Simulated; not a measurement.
# Work function of two layers of 2H-VSSe

Two layers of 2H-VSSe between vacuum on both sides (LDA, 24 × 24 k-points in the plane). The curve is the electrostatic potential energy of an electron, averaged over planes parallel to the surface; zero is the Fermi level.

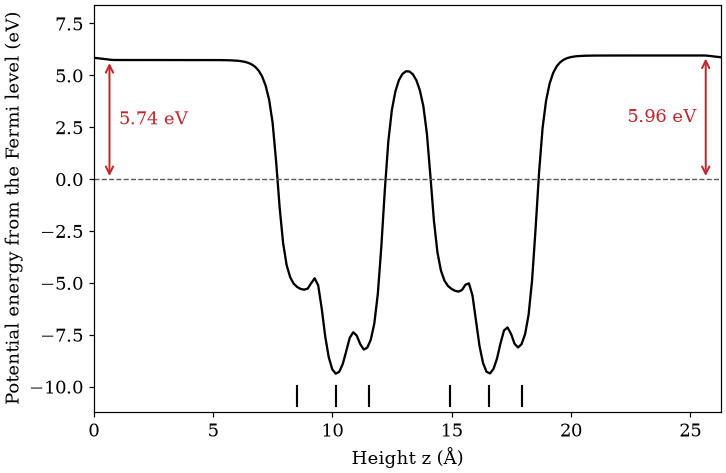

Away from the layers the potential is flat, and its height above the Fermi level is the work function: 5.96 eV on the upper face and 5.74 eV on the lower one. The difference of 0.22 eV is the step that the slab's dipole makes between its two sides. The ticks at the foot mark the six atomic layers, 9.5 Å from the first to the last. Near the atoms the curve depends on how their cores are smoothed; only its flat parts count here. Whether such a sheet can be made isn't tested here.

Unless a measurement is named, the values are calculated.

Cost of the run (SCF and DOS, LDA, spin-polarised, VSeS, 6 atoms, k-mesh 24×24×1, cutoff 420 eV): 1.9 min of wall time on 4 threads of Intel Xeon Platinum 8259CL at 2.50GHz (Skylake/Cascade Lake), shared host.
